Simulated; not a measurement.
# HfC/BP/TaC, plane by plane

A film of BP between HfC and TaC, with empty space beyond the electrodes. The picture shows the structure after relaxing the atoms with PBE.

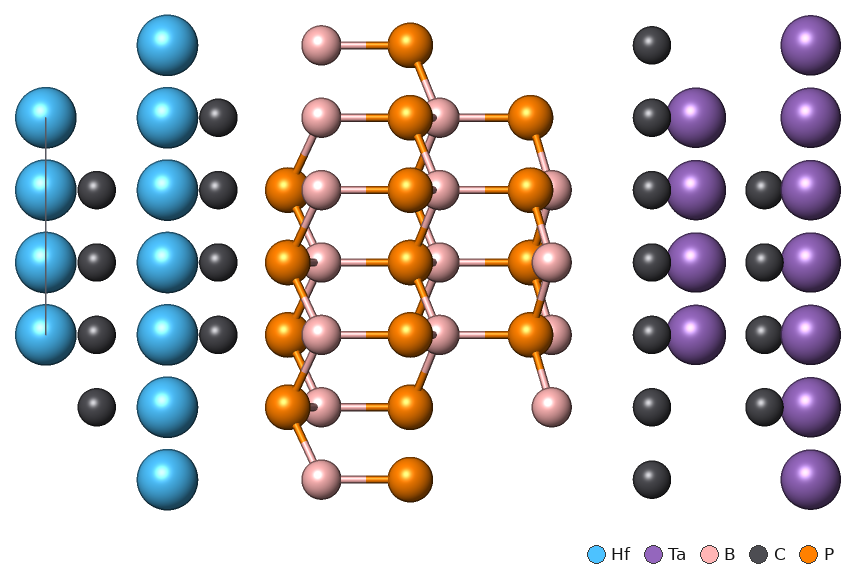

BP has the zinc-blende structure here. Left to right the picture shows four planes of HfC, six planes that each hold B or P, and four planes of TaC. From its first to its last plane the BP film measures 5.86 Å. Next to it the electrodes' nearest planes stand 1.54 Å away on the left and 2.23 Å on the right. To share one net in the plane, the materials are stretched (+) or compressed (−) along the interface: HfC by −2.2 % and TaC by +1.6 %.

| plane | atoms | distance to the next (Å) |
| --- | --- | --- |
| 1 | 1 Hf | 1.13 |
| 2 | 1 C | 1.57 |
| 3 | 1 Hf | 1.13 |
| 4 | 1 C | 1.54 |
| 5 | 1 P | 0.75 |
| 6 | 1 B | 1.97 |
| 7 | 1 P | 0.65 |
| 8 | 1 B | 2.02 |
| 9 | 1 P | 0.47 |
| 10 | 1 B | 2.23 |
| 11 | 1 C | 0.98 |
| 12 | 1 Ta | 1.53 |
| 13 | 1 C | 1.03 |
| 14 | 1 Ta |  |

Run time: 41 s on 4 threads of Intel Xeon 6975P-C (Granite Rapids), shared host (relaxation of atoms, PBE, Hf2Ta2B3P3C4, 14 atoms, k-mesh 8×8×1, cutoff 420 eV).
